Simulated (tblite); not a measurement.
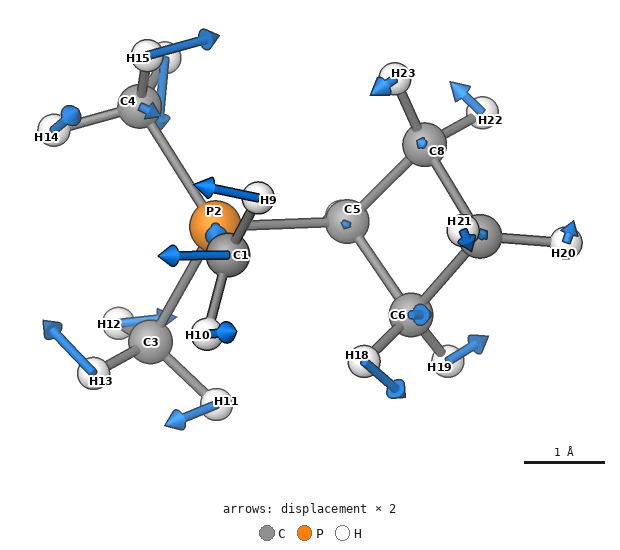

This is a relaxation of C7H15P. The starting structure is drawn; blue arrows show the displacements, 2 times their true length. The two geometries are superimposed by the best rigid fit.

Style: ball-and-stick. Shown face on.

The calculation used GFN2-xTB geometry optimisation, gas phase (tblite). 

**Describe the change and its energy.**

The largest move after the best rigid fit is that of an H atom, 0.60 Å. Largest moves by element: H 0.60 Å, C 0.55 Å, P 0.26 Å. Some distances before and after: C–P 1.807 → 1.896 Å, C–P 1.616 → 1.700 Å, C–H 1.141 → 1.089 Å, C–C 1.484 → 1.534 Å. Among the angles between lasting bonds that change: C–P–C 108.3° → 131.6°, C–P–C 113.4° → 100.7°, P–C–H 122.4° → 111.3°. Among other motions, torsion angles change about C–P by about 30°. After 112 geometry steps the energy has fallen by 1.174 eV.

The GFN2-xTB geometry optimisation behind this (23 atoms in its input) took 0.71 s of wall time on one thread of Intel Xeon 6975P-C, with a peak memory of 0.18 GiB. The host was shared, so the time is rough.
